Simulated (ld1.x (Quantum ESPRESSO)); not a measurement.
**Pseudopotential generation for Sm: RRKJ, PBE**

Task: generate the file, and judge it by its errors in other configurations, its logarithmic derivatives, its ghosts and its cutoff.

The numbers are computed with ld1.x (Quantum ESPRESSO) 7.5 (PBE, scalar-relativistic, spin-unpolarised reference atom).

### 1 The atom and the settings

The settings as typed:

```json
{"element": "samarium (Sm, Z = 62)", "type": "norm-conserving RRKJ (Kleinman–Bylander form)", "frozen core": "[Kr] 4d10", "valence charge": "16", "reference configuration": "4f6 5s2 5p6 5d0 6s2 6p0", "partial waves": "5p (bound): rc 2.60 bohr; 5d (bound, empty): rc 3.50 bohr; 4f (bound): rc 1.65 bohr; 5s (bound): rc 1.90 bohr", "occupied shells without a wave": "6s", "local potential": "the s channel", "core correction": "a·sin(br)/r model core inside 1.45 bohr"}
```

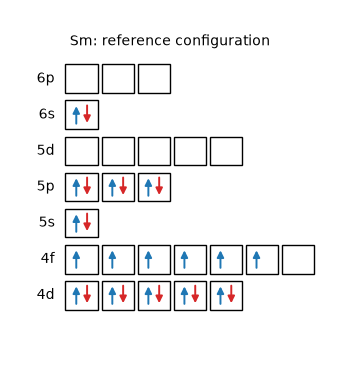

The outer shells as boxes. The arrows follow Hund's rule for the drawing; the calculation itself is spin-unpolarised.

An earlier all-electron run gives the scale for the radii.

All-electron outer shells of the reference configuration (PBE, scalar-relativistic, ld1.x):

```json
{"shell": "4p", "level (eV)": "-247.47", "outermost node (bohr)": "0.30", "outermost maximum (bohr)": "0.56"}
{"shell": "4d", "level (eV)": "-128.80", "outermost node (bohr)": "0.28", "outermost maximum (bohr)": "0.59"}
{"shell": "5s", "level (eV)": "-43.27", "outermost node (bohr)": "0.69", "outermost maximum (bohr)": "1.27"}
{"shell": "5p", "level (eV)": "-23.23", "outermost node (bohr)": "0.73", "outermost maximum (bohr)": "1.43"}
{"shell": "6s", "level (eV)": "-3.58", "outermost node (bohr)": "1.70", "outermost maximum (bohr)": "3.66"}
{"shell": "4f", "level (eV)": "-2.47", "outermost node (bohr)": "–", "outermost maximum (bohr)": "0.61"}
{"shell": "5d", "level (eV)": "-1.68", "outermost node (bohr)": "0.84", "outermost maximum (bohr)": "2.17"}
{"shell": "6p", "level (eV)": "-1.21", "outermost node (bohr)": "2.06", "outermost maximum (bohr)": "4.94"}
```

### 2 Generation

Sm.in

```
 &input
   title='Sm', zed=62., rel=1, dft='PBE', iswitch=3,
   config='[Xe] 4f6 5d0 6s2 6p0',
   nld=4, rlderiv=3.80, eminld=-5.0, emaxld=5.0, deld=0.02
 /
 &inputp
   pseudotype=2, tm=.false., lloc=0,
   nlcc=.true., rcore=1.45,
   file_pseudopw='Sm.UPF', file_wfcaegen='ae.wfc', file_wfcncgen='nc.wfc', file_beta='beta', file_chi='chi'
 /
4
5P  2  1   6.00   0.00  2.60  2.60  0.0
5D  3  2   0.00   0.00  3.50  3.50  0.0
4F  4  3   6.00   0.00  1.65  1.65  0.0
5S  1  0   2.00   0.00  1.90  1.90  0.0
 &test
   configts(1)='4f6 5s2 5p6 5d0 6s2 6p0'
 /
```

Command:

```
$ ld1.x < Sm.in > Sm.out
```

Output in Sm.out (without the banner and most projector matrices):

```text
     Program LD1 v.7.5
     --------------------------- All-electron run ----------------------------

     Sm
     scalar relativistic calculation

     atomic number is 62.00
     dft =PBE   lsd =0 sic =0 latt =0  beta=0.20 tr2=1.0E-14
     Exchange-correlation= PBE
                           (   1   4   3   4   0   0   0)
     mesh =1259 r(mesh) =  99.27220 a.u. xmin = -7.00 dx = 0.01250
     1 Ry =  13.60569312 eV, c = 137.03599908

     n l     nl                  e(Ry)          e(Ha)          e(eV)
     1 0     1S 1( 2.00)     -3430.9348     -1715.4674    -46680.2466
     2 0     2S 1( 2.00)      -560.6449      -280.3224     -7627.9623
     2 1     2P 1( 6.00)      -500.0836      -250.0418     -6803.9843
     3 0     3S 1( 2.00)      -122.8350       -61.4175     -1671.2552
     3 1     3P 1( 6.00)      -103.9062       -51.9531     -1413.7157
     4 0     4S 1( 2.00)       -24.4078       -12.2039      -332.0844
     4 1     4P 1( 6.00)       -18.1886        -9.0943      -247.4685
     3 2     3D 1(10.00)       -78.2939       -39.1469     -1065.2424
     5 0     5S 1( 2.00)        -3.1802        -1.5901       -43.2685
     5 1     5P 1( 6.00)        -1.7074        -0.8537       -23.2302
     4 2     4D 1(10.00)        -9.4665        -4.7333      -128.7985
     4 3     4F 1( 6.00)        -0.1815        -0.0908        -2.4700
     5 2     5D 1( 0.00)        -0.1236        -0.0618        -1.6818
     6 0     6S 1( 2.00)        -0.2633        -0.1316        -3.5822
     6 1     6P 1( 0.00)        -0.0888        -0.0444        -1.2080

     final scf error:  7.8E-15 reached in  28 iterations

     Etot =  -20854.432852 Ry,  -10427.216426 Ha, -283739.013644 eV

     Ekin =   22293.799343 Ry,   11146.899671 Ha,  303322.592400 eV
     Encl =  -50769.955657 Ry,  -25384.977828 Ha, -690760.436536 eV
     Eh   =    8092.225354 Ry,    4046.112677 Ha,  110100.334842 eV
     Exc  =    -470.501892 Ry,    -235.250946 Ha,   -6401.504350 eV

     normalization and overlap integrals

     s(1S/1S) =  1.000000  <r> =   0.0227  <r2> =    0.0007  r(max) =   0.0144
     s(2S/2S) =  1.000000  <r> =   0.0970  <r2> =    0.0111  r(max) =   0.0819
     s(2P/2P) =  1.000000  <r> =   0.0855  <r2> =    0.0089  r(max) =   0.0662
     s(3S/3S) =  1.000000  <r> =   0.2549  <r2> =    0.0742  r(max) =   0.2341
     s(3P/3P) =  1.000000  <r> =   0.2533  <r2> =    0.0743  r(max) =   0.2283
     s(4S/4S) =  1.000000  <r> =   0.5791  <r2> =    0.3785  r(max) =   0.5408
     s(4P/4P) =  1.000000  <r> =   0.6132  <r2> =    0.4276  r(max) =   0.5615
     s(3D/3D) =  1.000000  <r> =   0.2310  <r2> =    0.0627  r(max) =   0.1869
     s(5S/5S) =  1.000000  <r> =   1.4099  <r2> =    2.2375  r(max) =   1.2654
     s(5P/5P) =  1.000000  <r> =   1.6611  <r2> =    3.1415  r(max) =   1.4339
     s(4D/4D) =  1.000000  <r> =   0.6707  <r2> =    0.5221  r(max) =   0.5903
     s(4F/4F) =  1.000000  <r> =   1.0194  <r2> =    1.4728  r(max) =   0.6129
     s(5D/5D) =  1.000000  <r> =   3.3473  <r2> =   14.1568  r(max) =   2.1660
     s(6S/6S) =  1.000000  <r> =   4.3206  <r2> =   21.2266  r(max) =   3.6615
     s(6P/6P) =  1.000000  <r> =   6.0658  <r2> =   42.3694  r(max) =   4.9425

     ------------------------ End of All-electron run ------------------------

     --------------------- Generating NC pseudopotential ---------------------

      Generating local pot.: lloc=0, matching radius rcloc =   1.9000

      Computing core charge for nlcc:

       r > 1.45 : true rho core
       r < 1.45 : rho core = a sin(br)/r    a=   1.46  b=   1.96

      Integrated core pseudo-charge :   3.18

      Wfc   5P  rcut= 2.580  Estimated cut-off energy=       27.64 Ry
      This function has    0 nodes for 0 < r <    2.580

      Wfc   5D  rcut= 3.483  Estimated cut-off energy=       19.18 Ry
      This function has    0 nodes for 0 < r <    3.483

      Wfc   4F  rcut= 1.645  Estimated cut-off energy=      109.89 Ry
      This function has    0 nodes for 0 < r <    1.645

     ------------------- End of pseudopotential generation -------------------

     [... the all-electron block is printed once more ...]


     Computing logarithmic derivative in   3.77777
     Message from routine compute phi:
     negative determinant

      ld=  -0.161382 f2ae  0.080908 faenor  0.564776
     Computing logarithmic derivative in   3.77777
     Computing the partial wave expansion
       no projector for channel:   0
     R is outside the sphere for l=    1 j= 0.00
     R is outside the sphere for l=    2 j= 0.00
     R is outside the sphere for l=    3 j= 0.00

     ---------------------- Testing the pseudopotential ----------------------

     Sm
     scalar relativistic calculation

     atomic number is 62.00   valence charge is 16.00
     dft =PBE   lsd =0 sic =0 latt =0  beta=0.20 tr2=1.0E-14
     mesh =1259 r(mesh) =  99.27220 xmin = -7.00 dx = 0.01250

     n l     nl             e AE (Ry)        e PS (Ry)    De AE-PS (Ry)
     4 3     4F   1( 6.00)       -0.18154       -0.18155        0.00000
     1 0     5S   1( 2.00)       -3.18018       -3.18018        0.00000
     2 1     5P   1( 6.00)       -1.70739       -1.70739       -0.00000
     3 2     5D   1( 0.00)       -0.12361       -0.12361       -0.00000
     2 0     6S   1( 2.00)       -0.26329       -0.28298        0.01969  !
     3 1     6P   1( 0.00)       -0.08879       -0.09015        0.00136

     eps = 6.6E-15  iter = 17

     Etot =  -20854.432852 Ry,  -10427.216426 Ha, -283739.013644 eV
     Etotps =  -159.623550 Ry,     -79.811775 Ha,   -2171.789038 eV

     Ekin =     119.474451 Ry,      59.737226 Ha,    1625.532719 eV
     Encl =    -322.957603 Ry,    -161.478802 Ha,   -4394.062039 eV
     Ehrt =     144.510023 Ry,      72.255012 Ha,    1966.159031 eV
     Ecxc =     -21.257126 Ry,     -10.628563 Ha,    -289.217935 eV
     (Ecc =      -1.495455 Ry,      -0.747728 Ha,     -20.346707 eV)
     Epseu=     -79.393295 Ry,     -39.696648 Ha,   -1080.200814 eV

     ---------------------- End of pseudopotential test ----------------------
```

It took 1.8 s on 1 thread of Neoverse-V2, shared host. (Generation and the later configuration tests together.)

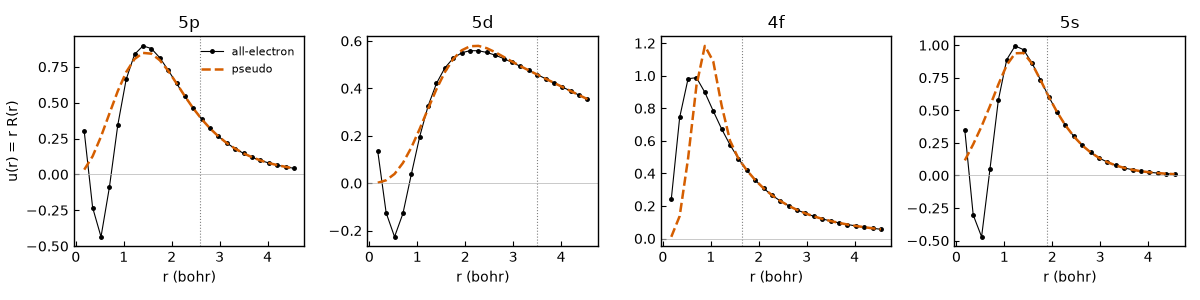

Bound waves of the atom and their pseudo partners (5p, 5d, 4f, 5s), with the matching radii dotted. The curves join 26 sampled radii, too few to resolve the innermost nodes.

(Continued in part 2 of 2.)
